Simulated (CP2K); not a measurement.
**UBLYP-D3(BJ)/DZVP-MOLOPT-SR-GTH (core potential) run of [OF2]+ (SMILES F[O+]F)**

Aim: the energy change on altering one bond length of [OF2]+ at UBLYP-D3(BJ)/DZVP-MOLOPT-SR-GTH (core potential), from 2 runs. 

The calculation is run with CP2K 2026.2.

4 further runs of the same task are left out: 2 that didn't finish, 2 set aside as unsound or not needed.

**1. Starting point**

[OF2]+ has 3 atoms, charge +1, and is taken as a doublet. SMILES: `F[O+]F`. The coordinates come from a PBE0-D4/def2-TZVP relaxation.

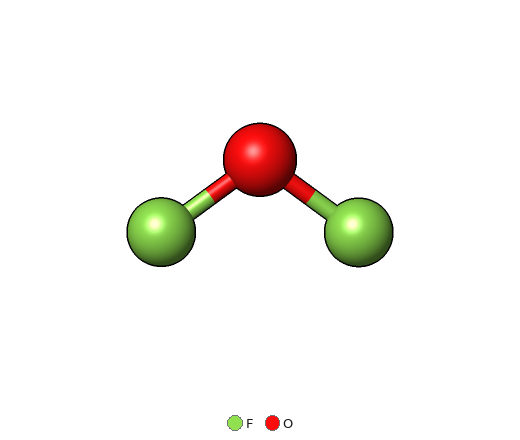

The structure, seen from a chosen angle (fluorine green, oxygen red).

**2. A single-point energy at UBLYP-D3(BJ)/DZVP-MOLOPT-SR-GTH (core potential)**

The input, gas.inp:

```
&FORCE_EVAL
  METHOD Quickstep
  &DFT
    BASIS_SET_FILE_NAME BASIS_MOLOPT
    POTENTIAL_FILE_NAME GTH_POTENTIALS
    CHARGE 1
    MULTIPLICITY 2
    UKS T
    &QS
      METHOD GPW
      EPS_DEFAULT 1.0E-10
    &END QS
    &MGRID
      CUTOFF 400
      REL_CUTOFF 50
      NGRIDS 4
    &END MGRID
    &POISSON
      PERIODIC NONE
      POISSON_SOLVER MULTIPOLE
    &END POISSON
    &SCF
      SCF_GUESS ATOMIC
      EPS_SCF 1.0E-06
      MAX_SCF 40
      &OT
        MINIMIZER DIIS
        PRECONDITIONER FULL_ALL
      &END OT
      &OUTER_SCF
        EPS_SCF 1.0E-06
        MAX_SCF 8
      &END OUTER_SCF
    &END SCF
    &XC
      &XC_FUNCTIONAL BLYP
      &END XC_FUNCTIONAL
      &VDW_POTENTIAL
        POTENTIAL_TYPE PAIR_POTENTIAL
        &PAIR_POTENTIAL
          TYPE DFTD3(BJ)
          PARAMETER_FILE_NAME dftd3.dat
          REFERENCE_FUNCTIONAL BLYP
          R_CUTOFF 15
        &END PAIR_POTENTIAL
      &END VDW_POTENTIAL
    &END XC
    &PRINT
      &MOMENTS
        PERIODIC F
        REFERENCE COM
        MAX_MOMENT 1
      &END MOMENTS
      &MO_CUBES
        NLUMO 5
        NHOMO -1
        WRITE_CUBE F
      &END MO_CUBES
      &HIRSHFELD OFF
      &END HIRSHFELD
    &END PRINT
  &END DFT
  &SUBSYS
    &CELL
      ABC 8.8 7.8 8
      PERIODIC NONE
    &END CELL
    &COORD
      F      0.920200    -0.309010     0.473410
      O      0.000640     0.505210     0.055670
      F     -0.920840    -0.196190    -0.529090
    &END COORD
    &TOPOLOGY
      &CENTER_COORDINATES
      &END CENTER_COORDINATES
    &END TOPOLOGY
    &KIND F
      BASIS_SET DZVP-MOLOPT-SR-GTH-q7
      POTENTIAL GTH-BLYP-q7
    &END KIND
    &KIND O
      BASIS_SET DZVP-MOLOPT-SR-GTH-q6
      POTENTIAL GTH-BLYP-q6
    &END KIND
  &END SUBSYS
&END FORCE_EVAL

&GLOBAL
  PROJECT_NAME gas
  RUN_TYPE ENERGY
  PRINT_LEVEL MEDIUM
&END GLOBAL
```

Run with:

```bash
OMP_NUM_THREADS=1 cp2k.psmp -i gas.inp > gas.out 2>&1
```

Log (excerpt; [...] marks lines left out):

```text
CP2K| version string:                                       CP2K version 2026.2
[...]
 GLOBAL| Method name                                                        CP2K
[...]
 GLOBAL| Run type                                                         ENERGY
[...]
 DFT| Spin unrestricted (spin-polarized) Kohn-Sham calculation               UKS
 DFT| Multiplicity                                                             2
[...]
 DFT| Charge                                                                   1
[...]
 FUNCTIONAL| BECKE88:
 FUNCTIONAL| LYP:
[...]
 QS| Method:                                                                 GPW
[...]
 QS| Density cutoff [a.u.]:                                                200.0
[...]
 QS| Relative density cutoff [a.u.]:                                        25.0
[...]
                             - Atoms:                                          3
[...]
                             - Spherical basis functions:                     39
[...]
 Number of electrons:                                                         10
[...]
     1 OT DIIS     0.15E+00    0.7     0.17101409       -61.8916860573 -6.19E+01
[...]
     4 OT DIIS     0.15E+00    0.7     0.00000080       -63.8108179865 -7.74E-10
  *** SCF run converged in     4 steps ***
[...]
  Overlap energy of the core charge distribution:               0.00000000000131
  Self energy of the core charge distribution:               -170.99983802445868
  Core Hamiltonian energy:                                     47.05490942389807
  Hartree energy:                                              72.34023835276335
  Exchange-correlation energy:                                -12.20501061038378
  Dispersion energy:                                           -0.00111712828828
  Total energy:                                               -63.81081798646802
[...]
                     Mulliken Population Analysis
 #  Atom  Element  Kind  Atomic population (alpha,beta) Net charge  Spin moment
       1     F        1         3.472602     3.254691     0.272707     0.217911
       2     O        2         3.053507     2.482659     0.463835     0.570848
       3     F        1         3.473891     3.262650     0.263458     0.211241
 # Total charge and spin       10.000000     9.000000     1.000000     1.000000
[...]
  Dipole moment [Debye]
    X=  0.7829390E-02 Y=  0.4244560E+00 Z=  0.2914083E-01  Total=      0.4255272
[...]
 HOMO - LUMO gap [eV] :    3.696362
 ENERGY| Total FORCE_EVAL ( QS ) energy [hartree]            -63.810817986468024
[...]
```

It took 33 s on 1 thread of Arm Neoverse V2, shared host; peak memory 0.64 GiB.

**3. The distorted shape, same level**

The input, gas.inp:

```
&GLOBAL
   PROJECT_NAME gas
   RUN_TYPE ENERGY
   PRINT_LEVEL MEDIUM
&END GLOBAL

&FORCE_EVAL
   METHOD QS
   &DFT
      BASIS_SET_FILE_NAME BASIS_MOLOPT
      POTENTIAL_FILE_NAME GTH_POTENTIALS
      CHARGE 1
      MULTIPLICITY 2
      LSD T
      &QS
         METHOD GPW
         EPS_DEFAULT 1.0E-10
      &END QS
      &MGRID
         CUTOFF 400
         REL_CUTOFF 50
         NGRIDS 4
      &END MGRID
      &POISSON
         PERIODIC NONE
         POISSON_SOLVER MULTIPOLE
      &END POISSON
      &SCF
         SCF_GUESS ATOMIC
         EPS_SCF 1.0E-06
         MAX_SCF 40
         &OT
            MINIMIZER CG
            PRECONDITIONER FULL_SINGLE_INVERSE
            LINESEARCH 3PNT
         &END OT
         &OUTER_SCF
            EPS_SCF 1.0E-06
            MAX_SCF 10
         &END OUTER_SCF
      &END SCF
      &XC
         &XC_FUNCTIONAL BLYP
         &END XC_FUNCTIONAL
         &VDW_POTENTIAL
            POTENTIAL_TYPE PAIR_POTENTIAL
            &PAIR_POTENTIAL
               TYPE DFTD3(BJ)
               PARAMETER_FILE_NAME dftd3.dat
               REFERENCE_FUNCTIONAL BLYP
               R_CUTOFF 15
            &END PAIR_POTENTIAL
         &END VDW_POTENTIAL
      &END XC
      &PRINT
         &MOMENTS
            PERIODIC F
            REFERENCE COM
            MAX_MOMENT 1
         &END MOMENTS
         &MO_CUBES
            NLUMO 1
            NHOMO -1
            WRITE_CUBE F
         &END MO_CUBES
         &HIRSHFELD OFF
         &END HIRSHFELD
      &END PRINT
   &END DFT
   &SUBSYS
      &CELL
         ABC 9.9 8.8 8.5
         PERIODIC NONE
      &END CELL
      &COORD
         F      2.023662    -1.286065     0.974693
         O      0.000640     0.505210     0.055670
         F     -0.920840    -0.196190    -0.529090
      &END COORD
      &TOPOLOGY
         &CENTER_COORDINATES
         &END CENTER_COORDINATES
      &END TOPOLOGY
      &KIND F
         BASIS_SET DZVP-MOLOPT-SR-GTH-q7
         POTENTIAL GTH-BLYP-q7
      &END KIND
      &KIND O
         BASIS_SET DZVP-MOLOPT-SR-GTH-q6
         POTENTIAL GTH-BLYP-q6
      &END KIND
   &END SUBSYS
&END FORCE_EVAL
```

Run with:

```bash
OMP_NUM_THREADS=1 cp2k.psmp gas.inp > gas.out
```

Log (excerpt; [...] marks lines left out):

```text
CP2K| version string:                                       CP2K version 2026.2
[...]
 GLOBAL| Method name                                                        CP2K
[...]
 GLOBAL| Run type                                                         ENERGY
[...]
 DFT| Spin unrestricted (spin-polarized) Kohn-Sham calculation               UKS
 DFT| Multiplicity                                                             2
[...]
 DFT| Charge                                                                   1
[...]
 FUNCTIONAL| BECKE88:
 FUNCTIONAL| LYP:
[...]
 QS| Method:                                                                 GPW
[...]
 QS| Density cutoff [a.u.]:                                                200.0
[...]
 QS| Relative density cutoff [a.u.]:                                        25.0
[...]
                             - Atoms:                                          3
[...]
                             - Spherical basis functions:                     39
[...]
 Number of electrons:                                                         10
[...]
     1 OT CG       0.64E-01    1.0     0.14761054       -61.8786336829 -6.19E+01
[...]
    36 OT CG       0.67E-01    1.0     0.00000053       -63.7605170679 -3.49E-11
  *** SCF run converged in    36 steps ***
[...]
  Overlap energy of the core charge distribution:               0.00000000000066
  Self energy of the core charge distribution:               -170.99983802445868
  Core Hamiltonian energy:                                     46.63382435346659
  Hartree energy:                                              72.69060768077797
  Exchange-correlation energy:                                -12.08417869589604
  Dispersion energy:                                           -0.00093238180219
  Total energy:                                               -63.76051706791170
[...]
                     Mulliken Population Analysis
 #  Atom  Element  Kind  Atomic population (alpha,beta) Net charge  Spin moment
       1     F        1         3.997933     2.750674     0.251394     1.247259
       2     O        2         2.685913     2.890449     0.423638    -0.204537
       3     F        1         3.316155     3.358877     0.324968    -0.042722
 # Total charge and spin       10.000000     9.000000     1.000000     1.000000
[...]
 HOMO - LUMO gap [eV] :    0.552911
 ENERGY| Total FORCE_EVAL ( QS ) energy [hartree]            -63.760517067911699
[...]
```

Run time: 5.3 min. Hardware: 1 thread of Arm Neoverse V2, shared host; peak memory 0.8 GiB.

**4. Results**

At UBLYP-D3(BJ)/DZVP-MOLOPT-SR-GTH (core potential):

| quantity | value |
| --- | --- |
| first shape: total energy | -63.81082 Eh |
| first shape: HOMO energy (highest over α and β) | -19.11 eV |
| first shape: LUMO energy (lowest over α and β) | -17.08 eV |
| first shape: dispersion energy | -2.93 kJ/mol |
| first shape: ⟨S²⟩ | 0.752 |
| distorted shape: total energy | -63.76052 Eh |
| distorted shape: HOMO energy (highest over α and β) | -17.40 eV |
| distorted shape: LUMO energy (lowest over α and β) | -16.85 eV |
| distorted shape: dispersion energy | -2.45 kJ/mol |
| distorted shape: ⟨S²⟩ | 1.755 |
| energy change with the F1–O2 bond stretched from 1.297 to 2.854 Å | 1.369 eV |

What this shows: With the F1–O2 bond stretched from 1.297 to 2.854 Å the energy rises by 1.37 eV (132 kJ/mol). The first shape isn't relaxed at this level, so the change isn't measured from a minimum. ⟨S²⟩ (distorted shape) is 1.75 where a pure doublet has 0.75: the reference is spin-contaminated.
